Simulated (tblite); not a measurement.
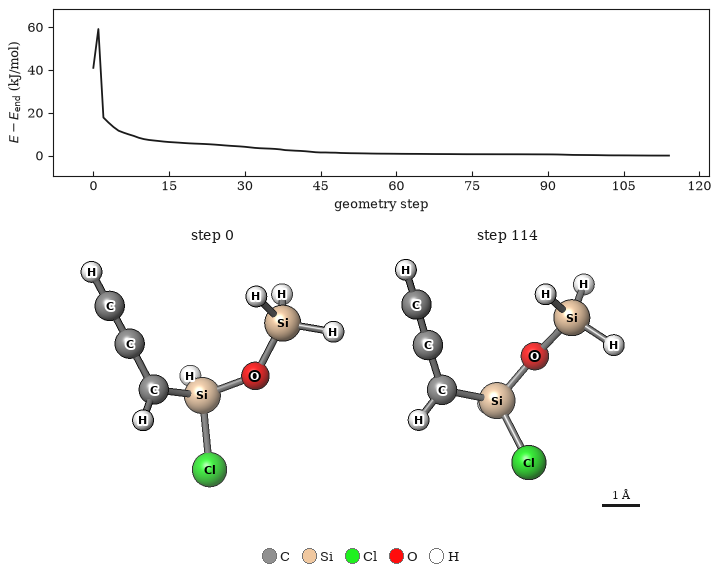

First and last geometry of a relaxation of C3H6ClOSi2 (multiplicity 2), with the history of the run. A ball-and-stick model, seen at a tilt.

Computed with tblite, GFN2-xTB geometry optimisation, gas phase. 

> What do the curves and the structures tell?

It converged. Over 114 geometry steps the energy falls by 41.0 kJ/mol. The atom that moves furthest after the best rigid fit is the Cl atom (1.01 Å). By element the largest moves are Cl 1.01 Å, O 0.83 Å, H 0.80 Å, C 0.42 Å, Si 0.22 Å. Near-neighbour distances that change, for instance: C–C 1.433 → 1.359 Å, C–Si 1.797 → 1.865 Å, Cl–Si 2.059 → 2.016 Å, C–C 1.184 → 1.218 Å. Bond angles that change, for instance: Si–O–Si 138.0° → 159.4°, O–Si–H 111.4° → 103.9°, O–Si–H 109.4° → 103.2°. Among other motions, groups turn about O–Si by about 130°, O–Si by about 115°, C–Si by about 55°.

```
step  E − E(0), kJ/mol
   0              0.00
   1             18.14
   2            -23.21
   3            -25.54
   4            -27.64
   5            -29.36
   6            -30.27
   7            -31.07
   8            -31.79
   9            -32.65
  10            -33.28
  15            -34.65
  21            -35.46
  26            -36.22
  32            -37.38
  37            -38.08
  43            -39.17
  48            -39.63
  54            -39.97
  59            -40.11
  65            -40.20
  70            -40.27
  76            -40.34
  81            -40.36
  87            -40.40
  92            -40.47
  98            -40.72
 103            -40.87
 109            -40.95
 114            -40.98
```

The GFN2-xTB geometry optimisation behind this (13 atoms in its input) took 0.98 s on one thread of Arm Neoverse V1, with a peak memory of 0.17 GiB. The host was shared with other jobs, which can slow a run.
